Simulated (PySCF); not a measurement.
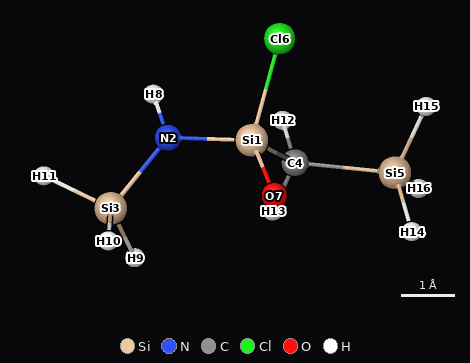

The input geometry (ball-and-stick view, seen at a tilt; atoms are numbered from 1 in the order of the input). Bond lengths as drawn: Cl–Si 2.02 Å, C–H 1.07 to 1.08 Å, C–Si 1.92 to 1.99 Å, H–N 1.00 Å, H–Si 1.44 to 1.47 Å, N–Si 1.72 to 1.73 Å and O–Si 1.54 Å.

## Geometry relaxation of CH9ClNOSi3 (part 1 of 2)

The run: geometry relaxation of CH9ClNOSi3, multiplicity 2. Method and program: PBE0-D3(BJ)/def2-SVP geometry optimisation, gas phase (PySCF 2.14.0).

## Input
```
{"job": {"xc": "PBE0", "basis": "def2-SVP", "d3": "d3bj", "grid": 2, "kind": "geom", "shake": 0.01}, "charge": 0, "multiplicity": 2}
Si     0.187945    -0.179029     1.089686
N      1.578090    -0.676454     0.208201
Si     2.722829     0.385064    -0.533935
C     -0.990867    -0.198697    -0.514865
Si    -2.758677     0.354790     0.007166
Cl    -0.435722    -1.841592     2.044645
O      0.113920     1.195439     1.774224
H      1.657325    -1.647813    -0.015917
H      2.123011     1.027731    -1.677890
H      3.140922     1.371520     0.473945
H      3.805882    -0.519442    -0.938688
H     -0.994737    -1.203222    -0.917852
H     -0.586272     0.489069    -1.225639
H     -2.757041     1.732907     0.516803
H     -3.325671    -0.587430     0.982247
H     -3.492389     0.285843    -1.249987
```

The first line tells a small driver script what to run in PySCF; the rest is the geometry in Å.

Hardware: 1 CPU thread, shared host.

Run as:
```bash
OMP_NUM_THREADS=1 python <driver script> task.json out
```

## What the program printed
```
step   0  E = -1500.96400481  max force = 0.034861
step   1  E = -1500.97866828  max force = 0.049720
step   2  E = -1500.98901297  max force = 0.043330
step   3  E = -1500.99296409  max force = 0.025911
step   4  E = -1500.99761101  max force = 0.011721
step   5  E = -1500.99863694  max force = 0.006654
step   6  E = -1500.99931759  max force = 0.001925
step   7  E = -1500.99937920  max force = 0.001061
step   8  E = -1500.99949084  max force = 0.001507
step   9  E = -1500.99964990  max force = 0.002535
step  10  E = -1500.99985667  max force = 0.002938
step  11  E = -1501.00012435  max force = 0.002455
step  12  E = -1501.00050073  max force = 0.005894
step  13  E = -1501.00065902  max force = 0.009057
step  14  E = -1501.00105350  max force = 0.004834
step  15  E = -1501.00142170  max force = 0.001960
step  16  E = -1501.00161468  max force = 0.001782
step  17  E = -1501.00169719  max force = 0.001205
step  18  E = -1501.00176397  max force = 0.001569
step  19  E = -1501.00187094  max force = 0.001888
step  20  E = -1501.00199848  max force = 0.002429
step  21  E = -1501.00210482  max force = 0.002106
step  22  E = -1501.00221807  max force = 0.001171
step  23  E = -1501.00229431  max force = 0.001652
step  24  E = -1501.00235010  max force = 0.001778
step  25  E = -1501.00241881  max force = 0.001044
step  26  E = -1501.00251582  max force = 0.000630
step  27  E = -1501.00255435  max force = 0.000871
step  28  E = -1501.00256813  max force = 0.000636
step  29  E = -1501.00257348  max force = 0.000196
optimisation converged
```

## Trajectory as extended XYZ (Å, eV, eV/Å), 30 frames, from step=0 to step=29
```
16
Properties=species:S:1:pos:R:3:forces:R:3 step=0 energy=-40843.31094
Si    0.1880   -0.1790    1.0897    0.1463  -1.6516  -1.6197
N     1.5781   -0.6764    0.2082    0.1717   0.3600   0.5388
Si    2.7228    0.3851   -0.5339    0.3010  -0.3321   0.6134
C    -0.9909   -0.1987   -0.5149   -1.5242   0.6622   1.3205
Si   -2.7587    0.3548    0.0072    1.0365  -0.2224  -0.0863
Cl   -0.4357   -1.8416    2.0446   -0.3826  -0.9155   0.8021
O     0.1139    1.1954    1.7742   -0.2263   1.7926   0.6127
H     1.6573   -1.6478   -0.0159   -0.0292  -0.7565  -0.1087
H     2.1230    1.0277   -1.6779   -0.2716   0.6061  -0.8915
H     3.1409    1.3715    0.4739    0.2102   0.3340   0.0990
H     3.8059   -0.5194   -0.9387    0.4976  -0.0783  -0.2614
H    -0.9947   -1.2032   -0.9179    0.2578  -0.6094  -0.0675
H    -0.5863    0.4891   -1.2256    0.5278   0.7327  -0.7571
H    -2.7570    1.7329    0.5168    0.0203   0.3109   0.1489
H    -3.3257   -0.5874    0.9822   -0.1492  -0.2084   0.2766
H    -3.4924    0.2858   -1.2500   -0.5861  -0.0246  -0.6197
16
Properties=species:S:1:pos:R:3:forces:R:3 step=1 energy=-40843.70995
Si    0.1809   -0.2207    1.0210    0.1658  -2.5567  -2.1573
N     1.6345   -0.6944    0.2105    0.2077   0.4143   0.4643
Si    2.8183    0.3726   -0.5134   -0.1202  -0.3861   0.3286
C    -1.0808   -0.1844   -0.5169   -0.6492   0.8849   1.1235
Si   -2.8201    0.3675    0.0303    0.4204  -0.2301  -0.4204
Cl   -0.4360   -1.9035    2.0379   -0.0531  -0.0073   0.3679
O     0.0742    1.1977    1.6797   -0.2383   1.5388   0.5995
H     1.7342   -1.6830    0.0100   -0.0361  -0.0945   0.0589
H     2.2748    1.0141   -1.7265   -0.0458   0.2589  -0.3317
H     3.2075    1.4117    0.4708    0.0804   0.1372   0.0213
H     3.9646   -0.4963   -0.8785    0.1888   0.0115  -0.0882
H    -1.0787   -1.2026   -0.9220    0.2382  -0.1910   0.0899
H    -0.6756    0.5219   -1.2466    0.1813   0.1137  -0.1600
H    -2.7990    1.7530    0.5524    0.0156   0.1262   0.0902
H    -3.3784   -0.5799    1.0253   -0.0463  -0.0443   0.1425
H    -3.6316    0.3148   -1.2115   -0.3092   0.0245  -0.1291
16
Properties=species:S:1:pos:R:3:forces:R:3 step=2 energy=-40843.99144
Si    0.1628   -0.2608    0.9117   -0.0975  -2.2281  -2.0399
N     1.6739   -0.6900    0.1917    0.0744   0.3990   0.3136
Si    2.9047    0.3585   -0.4878   -0.0971  -0.0894   0.0586
C    -1.1585   -0.1671   -0.5310    0.0970   0.6219   1.0431
Si   -2.8806    0.3662    0.0494    0.0567  -0.1490  -0.3652
Cl   -0.4172   -1.9134    2.0096    0.0229   0.1016   0.2321
O     0.0188    1.1840    1.5685   -0.1007   1.3856   0.6387
H     1.7989   -1.6846    0.0301    0.0114  -0.0433   0.0788
H     2.4595    0.9981   -1.7660    0.0181   0.0217  -0.0020
H     3.2428    1.4379    0.4830    0.0148   0.0131  -0.0139
H     4.0989   -0.4920   -0.7701   -0.0055   0.0233   0.0026
H    -1.1351   -1.1917   -0.9303    0.0360  -0.0739  -0.0227
H    -0.7604    0.5427   -1.2715    0.0278  -0.0399  -0.0672
H    -2.8350    1.7540    0.5877   -0.0038   0.0127   0.0150
H    -3.3894   -0.5776    1.0854    0.0023   0.0211   0.0407
H    -3.7954    0.3241   -1.1380   -0.0568   0.0236   0.0877
16
Properties=species:S:1:pos:R:3:forces:R:3 step=3 energy=-40844.09896
Si    0.1280   -0.3759    0.6053   -0.0243   0.4835   1.3324
N     1.7306   -0.7236    0.1287   -0.0124  -0.0446  -0.4488
Si    2.9975    0.3550   -0.4137    0.2532   0.4284  -0.2548
C    -1.2789   -0.1574   -0.5544    0.4062  -0.4134  -0.8168
Si   -2.9517    0.3812    0.0931   -0.3690   0.1535   0.4618
Cl   -0.3188   -1.9179    1.9197   -0.1315  -0.0229  -0.0720
O     0.0015    1.1435    1.2969    0.3347  -0.1211   0.0731
H     1.9276   -1.7210    0.0707    0.0998   0.0793   0.0676
H     2.7582    0.9395   -1.7898   -0.0404  -0.1866   0.2468
H     3.1455    1.5141    0.5216   -0.0577  -0.1328  -0.0221
H     4.2841   -0.4098   -0.4668   -0.1525  -0.0422   0.0364
H    -1.2761   -1.1912   -0.9553   -0.4476   0.1298  -0.3701
H    -0.9113    0.5354   -1.3366   -0.1723  -0.1903  -0.0317
H    -2.8308    1.7713    0.6386   -0.0277  -0.0945  -0.1023
H    -3.3714   -0.5292    1.2075    0.0447   0.0387  -0.1044
H    -4.0452    0.3744   -0.9431    0.2969  -0.0646   0.0050
16
Properties=species:S:1:pos:R:3:forces:R:3 step=4 energy=-40844.22541
Si    0.1479   -0.3575    0.7235   -0.4392  -0.3746  -0.3403
N     1.7259   -0.7217    0.1559   -0.0925   0.0739  -0.0648
Si    2.9593    0.3712   -0.4395    0.0765   0.1432  -0.0968
C    -1.2395   -0.1701   -0.5536    0.6027  -0.1616   0.2269
Si   -2.9236    0.3838    0.0780   -0.1292   0.0127   0.0542
Cl   -0.3791   -1.9264    1.9725    0.0138   0.0834  -0.0206
O     0.0650    1.1420    1.4164    0.1263   0.2996   0.2236
H     1.9225   -1.7159    0.0710    0.0677   0.0276   0.0581
H     2.6260    0.9543   -1.7845   -0.0084  -0.0708   0.0988
H     3.1491    1.5071    0.5091   -0.0130  -0.0428  -0.0058
H     4.2271   -0.4083   -0.5700   -0.0536  -0.0135   0.0164
H    -1.2774   -1.1931   -0.9750   -0.1738   0.0992  -0.1214
H    -0.8667    0.5186   -1.3318   -0.0632  -0.0696  -0.0180
H    -2.8242    1.7751    0.6095   -0.0173  -0.0137  -0.0189
H    -3.3838   -0.5312    1.1658    0.0177   0.0215  -0.0183
H    -3.9398    0.3603   -1.0246    0.0857  -0.0145   0.0270
16
Properties=species:S:1:pos:R:3:forces:R:3 step=5 energy=-40844.25332
Si    0.1375   -0.3714    0.7166   -0.2395  -0.2854  -0.2611
N     1.7212   -0.7210    0.1560   -0.0393   0.0436  -0.0531
Si    2.9480    0.3829   -0.4382    0.0157   0.0584  -0.0410
C    -1.2300   -0.1802   -0.5561    0.3422  -0.1328   0.1238
Si   -2.9107    0.3862    0.0811   -0.0968   0.0172  -0.0080
Cl   -0.3934   -1.9324    1.9719    0.0187   0.0620  -0.0173
O     0.0976    1.1283    1.4313    0.0803   0.2367   0.1867
H     1.9388   -1.7117    0.0872    0.0583   0.0153   0.0540
H     2.6125    0.9449   -1.7884   -0.0030  -0.0365   0.0576
H     3.1187    1.5255    0.5038    0.0008  -0.0206  -0.0049
H     4.2203   -0.3906   -0.5523   -0.0335  -0.0041   0.0070
H    -1.3074   -1.1920   -0.9971   -0.1064   0.0678  -0.0547
H    -0.8628    0.5044   -1.3400   -0.0416  -0.0219   0.0027
H    -2.8098    1.7790    0.6079   -0.0106  -0.0108  -0.0077
H    -3.3767   -0.5249    1.1685    0.0142   0.0162  -0.0098
H    -3.9152    0.3614   -1.0298    0.0405  -0.0049   0.0256
16
Properties=species:S:1:pos:R:3:forces:R:3 step=6 energy=-40844.27185
Si    0.1267   -0.4045    0.6930    0.0583   0.0339   0.0990
N     1.7248   -0.7289    0.1574   -0.0182  -0.0010  -0.0827
Si    2.9294    0.4029   -0.4320   -0.0054  -0.0154   0.0093
C    -1.2242   -0.2006   -0.5617   -0.0729  -0.0540  -0.0848
Si   -2.9008    0.3955    0.0782    0.0102   0.0245  -0.0089
Cl   -0.3945   -1.9491    1.9679   -0.0178  -0.0094  -0.0269
O     0.1714    1.0907    1.4591   -0.0105  -0.0313  -0.0161
H     1.9900   -1.7100    0.1317    0.0211   0.0121   0.0568
H     2.5951    0.9218   -1.7952   -0.0040   0.0103  -0.0037
H     3.0564    1.5643    0.4911    0.0125   0.0023  -0.0026
H     4.2178   -0.3452   -0.5100    0.0035   0.0011  -0.0063
H    -1.3734   -1.1891   -1.0333    0.0118  -0.0071   0.0339
H    -0.8692    0.4797   -1.3541    0.0111   0.0374   0.0263
H    -2.7896    1.7905    0.5966   -0.0007   0.0000   0.0022
H    -3.3753   -0.5024    1.1708   -0.0016  -0.0019   0.0044
H    -3.8959    0.3727   -1.0371    0.0026  -0.0014   0.0002
16
Properties=species:S:1:pos:R:3:forces:R:3 step=7 energy=-40844.27352
Si    0.1266   -0.4054    0.7018    0.0185   0.0245   0.0199
N     1.7243   -0.7241    0.1603   -0.0178  -0.0076  -0.0495
Si    2.9286    0.4034   -0.4379   -0.0127  -0.0116   0.0044
C    -1.2221   -0.2016   -0.5584   -0.0430  -0.0142  -0.0343
Si   -2.9001    0.3962    0.0765    0.0166   0.0090  -0.0101
Cl   -0.4020   -1.9585    1.9626    0.0075  -0.0093  -0.0157
O     0.1613    1.0871    1.4709   -0.0028  -0.0171   0.0024
H     1.9936   -1.7041    0.1434    0.0214   0.0005   0.0545
H     2.5883    0.9188   -1.8008   -0.0054   0.0096  -0.0031
H     3.0650    1.5681    0.4796    0.0089   0.0034   0.0026
H     4.2149   -0.3478   -0.5205    0.0020  -0.0011  -0.0045
H    -1.3667   -1.1904   -1.0298    0.0077  -0.0072   0.0175
H    -0.8633    0.4834   -1.3451    0.0068   0.0199   0.0121
H    -2.7896    1.7903    0.5969    0.0011   0.0013   0.0017
H    -3.3802   -0.5024    1.1661   -0.0028  -0.0003   0.0040
H    -3.8899    0.3754   -1.0432   -0.0060   0.0003  -0.0020
16
Properties=species:S:1:pos:R:3:forces:R:3 step=8 energy=-40844.27656
Si    0.1262   -0.4169    0.7162   -0.0478   0.0174  -0.0775
N     1.7254   -0.7223    0.1707   -0.0012  -0.0094  -0.0127
Si    2.9155    0.4078   -0.4502   -0.0019  -0.0050  -0.0131
C    -1.2171   -0.2070   -0.5541    0.0184   0.0533   0.0607
Si   -2.8944    0.4036    0.0695    0.0137  -0.0154  -0.0038
Cl   -0.4035   -1.9920    1.9472    0.0219  -0.0153   0.0039
O     0.1498    1.0657    1.5023   -0.0025  -0.0122   0.0134
H     2.0168   -1.6958    0.1915    0.0103  -0.0015   0.0496
H     2.5558    0.9052   -1.8150   -0.0080   0.0068   0.0035
H     3.0586    1.5859    0.4495    0.0021  -0.0001   0.0076
H     4.2058   -0.3361   -0.5385   -0.0017  -0.0015  -0.0033
H    -1.3590   -1.1942   -1.0279    0.0046  -0.0040  -0.0132
H    -0.8485    0.4879   -1.3278    0.0026  -0.0197  -0.0143
H    -2.7767    1.7961    0.5929    0.0043   0.0013  -0.0005
H    -3.3918   -0.4916    1.1549   -0.0023   0.0023   0.0005
H    -3.8743    0.3919   -1.0587   -0.0128   0.0030  -0.0007
16
Properties=species:S:1:pos:R:3:forces:R:3 step=9 energy=-40844.28089
Si    0.1213   -0.4419    0.7330   -0.0804   0.0424  -0.1303
N     1.7281   -0.7179    0.1918    0.0217  -0.0085   0.0212
Si    2.8907    0.4163   -0.4719    0.0015   0.0041  -0.0342
C    -1.2079   -0.2155   -0.5499    0.0626   0.1170   0.1304
Si   -2.8822    0.4168    0.0586    0.0022  -0.0355   0.0096
Cl   -0.3995   -2.0586    1.9105    0.0275  -0.0228   0.0277
O     0.1277    1.0190    1.5593   -0.0032  -0.0338   0.0140
H     2.0648   -1.6710    0.2965   -0.0047  -0.0113   0.0413
H     2.4964    0.8728   -1.8416   -0.0101   0.0037   0.0107
H     3.0368    1.6222    0.3906   -0.0028  -0.0021   0.0137
H     4.1905   -0.3106   -0.5632   -0.0060  -0.0020  -0.0022
H    -1.3504   -1.1962   -1.0345    0.0008   0.0013  -0.0464
H    -0.8233    0.4943   -1.3026   -0.0019  -0.0611  -0.0488
H    -2.7471    1.8053    0.5889    0.0064   0.0017  -0.0026
H    -3.4073   -0.4720    1.1368    0.0007   0.0021  -0.0047
H    -3.8499    0.4251   -1.0800   -0.0144   0.0048   0.0007
16
Properties=species:S:1:pos:R:3:forces:R:3 step=10 energy=-40844.28652
Si    0.1137   -0.4830    0.7516   -0.1038   0.0602  -0.1208
N     1.7343   -0.7176    0.2283    0.0328   0.0244   0.0363
Si    2.8448    0.4275   -0.5027    0.0148   0.0054  -0.0525
C    -1.1896   -0.2254   -0.5487    0.0948   0.1406   0.1511
Si   -2.8572    0.4380    0.0436   -0.0109  -0.0404   0.0227
Cl   -0.3884   -2.1585    1.8513    0.0126  -0.0234   0.0531
O     0.0978    0.9387    1.6440    0.0113  -0.0730   0.0001
H     2.1382   -1.6188    0.4678   -0.0178  -0.0170   0.0301
H     2.3920    0.8155   -1.8751   -0.0141   0.0007   0.0170
H     2.9832    1.6747    0.3019   -0.0032  -0.0061   0.0168
H     4.1631   -0.2639   -0.6006   -0.0055   0.0008  -0.0043
H    -1.3385   -1.1932   -1.0550   -0.0038   0.0050  -0.0649
H    -0.7814    0.4995   -1.2748   -0.0069  -0.0817  -0.0740
H    -2.6931    1.8189    0.5860    0.0046   0.0002  -0.0034
H    -3.4186   -0.4428    1.1105    0.0044  -0.0007  -0.0093
H    -3.8115    0.4787   -1.1058   -0.0093   0.0050   0.0019
16
Properties=species:S:1:pos:R:3:forces:R:3 step=11 energy=-40844.29380
Si    0.1027   -0.5390    0.7731   -0.1163   0.0720   0.0074
N     1.7430   -0.7188    0.2843    0.0260   0.1086   0.0222
Si    2.7752    0.4352   -0.5432    0.0259  -0.0005  -0.0558
C    -1.1569   -0.2347   -0.5506    0.0780   0.1072   0.0683
Si   -2.8157    0.4658    0.0244   -0.0082  -0.0255   0.0303
Cl   -0.3754   -2.2819    1.7759   -0.0206  -0.0156   0.0576
O     0.0707    0.8196    1.7596    0.0563  -0.1263  -0.0490
H     2.2238   -1.5106    0.7025   -0.0135  -0.0306   0.0255
H     2.2324    0.7251   -1.9059   -0.0159  -0.0025   0.0167
H     2.8989    1.7333    0.1818    0.0038  -0.0115   0.0188
H     4.1174   -0.2039   -0.6625   -0.0019   0.0030  -0.0101
H    -1.3211   -1.1796   -1.0929   -0.0021  -0.0003  -0.0525
H    -0.7187    0.5022   -1.2474   -0.0113  -0.0682  -0.0693
H    -2.6163    1.8340    0.5876   -0.0019  -0.0038  -0.0014
H    -3.4195   -0.4093    1.0727    0.0040  -0.0076  -0.0092
H    -3.7518    0.5507   -1.1371   -0.0024   0.0015   0.0006
16
Properties=species:S:1:pos:R:3:forces:R:3 step=12 energy=-40844.30404
Si    0.0865   -0.5996    0.7996   -0.0679   0.0338   0.3031
N     1.7521   -0.7056    0.3657    0.0094   0.2456  -0.0182
Si    2.6886    0.4326   -0.5911    0.0220  -0.0134  -0.0416
C    -1.1077   -0.2402   -0.5568   -0.0100   0.0690  -0.1299
Si   -2.7603    0.4917    0.0003    0.0134   0.0122   0.0331
Cl   -0.3622   -2.4121    1.6902   -0.0809   0.0237   0.0228
O     0.0570    0.6634    1.9050    0.0884  -0.2155  -0.1404
H     2.2943   -1.3028    0.9859    0.0093  -0.0476   0.0144
H     2.0256    0.5958   -1.9187   -0.0019  -0.0040  -0.0004
H     2.8065    1.7860    0.0291    0.0148  -0.0188   0.0200
H     4.0481   -0.1565   -0.7546    0.0075   0.0041  -0.0237
H    -1.2903   -1.1509   -1.1496    0.0191  -0.0266   0.0015
H    -0.6371    0.5061   -1.2225   -0.0170  -0.0272  -0.0268
H    -2.5330    1.8409    0.5975   -0.0127  -0.0104  -0.0040
H    -3.4075   -0.3881    1.0181    0.0025  -0.0166  -0.0053
H    -3.6718    0.6276   -1.1757    0.0039  -0.0085  -0.0045
16
Properties=species:S:1:pos:R:3:forces:R:3 step=13 energy=-40844.30835
Si    0.0660   -0.6270    0.8266    0.1663  -0.0999   0.4657
N     1.7507   -0.6526    0.4386    0.0565   0.2962   0.0096
Si    2.6452    0.4206   -0.6305   -0.0632  -0.0498   0.0137
C    -1.0677   -0.2286   -0.5616   -0.1502   0.0779  -0.3024
Si   -2.7303    0.4929   -0.0180    0.0103   0.0389   0.0026
Cl   -0.3558   -2.4913    1.6230   -0.1350   0.0677  -0.0350
O     0.0510    0.5303    2.0351    0.0098  -0.1834  -0.2225
H     2.3030   -1.0645    1.1904    0.0247  -0.0624  -0.0354
H     1.8878    0.4975   -1.9117    0.0263   0.0065  -0.0400
H     2.8058    1.8088   -0.1009    0.0191  -0.0199   0.0179
H     3.9927   -0.1815   -0.8367    0.0141   0.0030  -0.0332
H    -1.2484   -1.1105   -1.1982    0.0322  -0.0718   0.1003
H    -0.5823    0.5245   -1.2083   -0.0045   0.0342   0.0582
H    -2.5143    1.8278    0.6128   -0.0173  -0.0055  -0.0020
H    -3.3920   -0.4121    0.9674    0.0027  -0.0188   0.0054
H    -3.6230    0.6538   -1.2054    0.0082  -0.0129  -0.0029
16
Properties=species:S:1:pos:R:3:forces:R:3 step=14 energy=-40844.31908
Si    0.0652   -0.5624    0.8204    0.0845   0.0253   0.1219
N     1.7382   -0.6327    0.3909    0.0931  -0.0933   0.0847
Si    2.7256    0.4238   -0.6096   -0.1346   0.0201   0.0721
C    -1.0984   -0.1989   -0.5613   -0.1270  -0.1101  -0.2486
Si   -2.7829    0.4589   -0.0060    0.0147   0.0221  -0.0636
Cl   -0.4126   -2.3736    1.7055   -0.0212   0.0568  -0.0855
O     0.0872    0.6460    1.9680    0.0346  -0.0296  -0.0576
H     2.2639   -1.2346    1.0260    0.0011   0.0558  -0.0355
H     2.0116    0.6399   -1.9005   -0.0004   0.0158  -0.0278
H     2.9713    1.7530    0.0252    0.0383  -0.0032  -0.0258
H     4.0294   -0.2617   -0.8385   -0.0081  -0.0180  -0.0081
H    -1.2580   -1.1084   -1.1673    0.0013  -0.0468   0.1260
H    -0.6426    0.5353   -1.2480    0.0257   0.1103   0.1084
H    -2.6238    1.8080    0.6093   -0.0121   0.0083   0.0158
H    -3.3878   -0.4710    0.9921   -0.0015  -0.0089   0.0160
H    -3.6977    0.5666   -1.1836    0.0116  -0.0047   0.0075
16
Properties=species:S:1:pos:R:3:forces:R:3 step=15 energy=-40844.32910
Si    0.0759   -0.5776    0.8492   -0.0449  -0.0977  -0.0414
N     1.7508   -0.6464    0.4251   -0.0126  -0.0040   0.0712
Si    2.6687    0.4242   -0.6226    0.0076  -0.0021   0.0210
C    -1.0670   -0.1998   -0.5526   -0.0099  -0.0707  -0.1008
Si   -2.7542    0.4699   -0.0244    0.0011  -0.0068  -0.0395
Cl   -0.4364   -2.3980    1.6904   -0.0073   0.0376  -0.0383
O     0.0924    0.6124    2.0078    0.0522   0.0566   0.0501
H     2.2994   -1.2037    1.0803    0.0109   0.0480  -0.0389
H     1.8903    0.6250   -1.8795    0.0039   0.0031   0.0081
H     2.9336    1.7603   -0.0102    0.0180  -0.0059  -0.0124
H     3.9691   -0.2447   -0.9137    0.0005  -0.0051  -0.0175
H    -1.2147   -1.1152   -1.1513   -0.0125  -0.0133   0.0571
H    -0.5902    0.5384   -1.2208   -0.0115   0.0564   0.0609
H    -2.5981    1.8177    0.5959   -0.0055   0.0017   0.0067
H    -3.3803   -0.4575    0.9644   -0.0006   0.0033   0.0060
H    -3.6505    0.5834   -1.2155    0.0105  -0.0013   0.0078
```

Time and hardware: the PBE0-D3(BJ)/def2-SVP geometry optimisation behind this (16 atoms in its input) needed 19 min on one thread of Arm Neoverse V1, with a peak memory of 0.93 GiB. The machine was shared, so the time is rough.
